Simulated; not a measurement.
# How the atoms sit in BaSr₃Ti₄O₁₂

BaSr₃Ti₄O₁₂ in the orthorhombic space group Pmm2, a = 5.484 Å, b = 7.744 Å and c = 5.488 Å. This is the relaxed structure, by LDA.

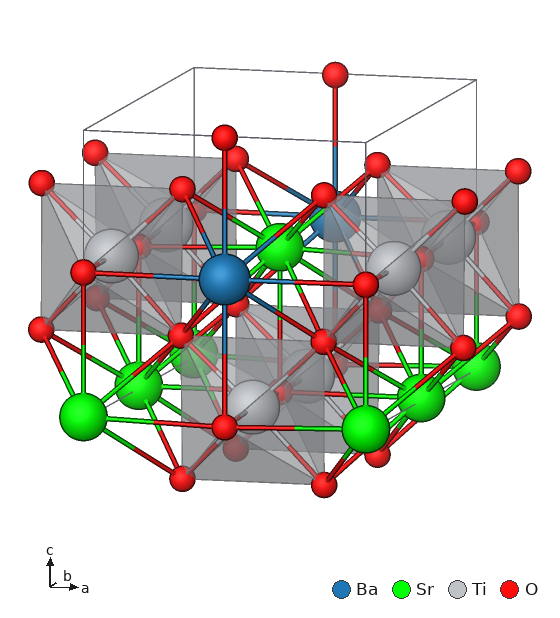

The Ti atoms sit inside the shaded polyhedra. The frame is the conventional cell. Atoms beyond the cell are drawn where they complete the neighbours of those inside.

Each Ba has twelve O neighbours, 2.69–2.80 Å away, at the corners of a cuboctahedron. Around each Sr lie twelve O, at the corners of a distorted cuboctahedron, 2.63–2.86 Å away. Around each Ti lie six O, at the corners of an octahedron, 1.90–1.98 Å away. The BaO₁₂ cuboctahedra share corners with one another. The SrO₁₂ cuboctahedra share faces and corners with one another. The bonds link all atoms into one three-dimensional net.

With 1 formula unit in a cell of 233.1 Å³ the density is 5.58 g/cm³. This arrangement was built for the calculation; it isn't taken from a measured crystal.

Measured cost: 4.7 min on 8 threads of Arm Neoverse V1, shared host (cell relaxation, LDA, BaSr3Ti4O12, 20 atoms, k-mesh 4×4×4, cutoff 420 eV).
